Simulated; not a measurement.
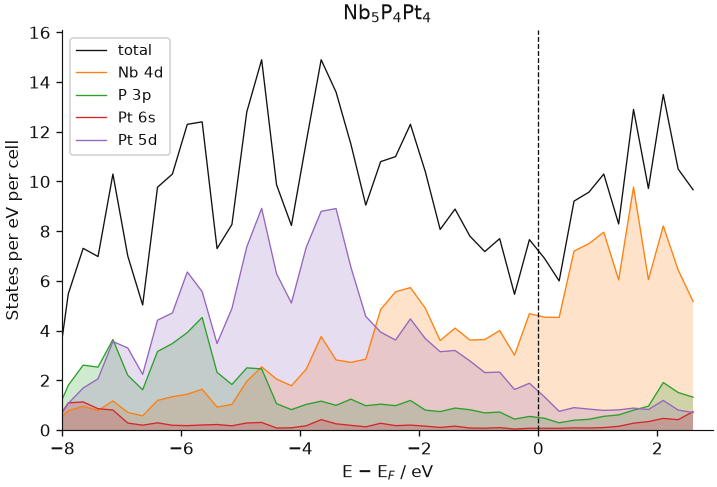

Density of states of Nb5P4Pt4, space group I4/m, 13 atoms in the cell. DFT with PBE, PAW plane waves, no spin polarisation, 10×5×5 k mesh, 420 eV cutoff, Fermi-Dirac smearing of 0.1 eV. Energies are counted from the Fermi level. The partial curves are projected on Löwdin-orthogonalised atomic shells.

It is a metal. The density of states at the Fermi level is about 7.3 per eV and cell (mean within 0.25 eV), or 0.56 per atom. By projected weight, the states within 0.3 eV of the Fermi level are Nb 4d (65 %) and Pt 5d (25 %). Over the range shown, the centre of the Pt 5d weight lies 3.7 eV below the Fermi level, and about 90 % of the shell is filled.

The structure was built from a prototype or by substitution, so it need not be a known phase. The atoms aren't at rest in this cell (largest force 0.7 eV/Å), so the relaxed material can differ. Spin-orbit coupling is left out, which matters for Pt.

Run time: the run behind this (13 atoms in its input) took 7.5 min of wall time on one thread (processor not recorded). The program was a development build.
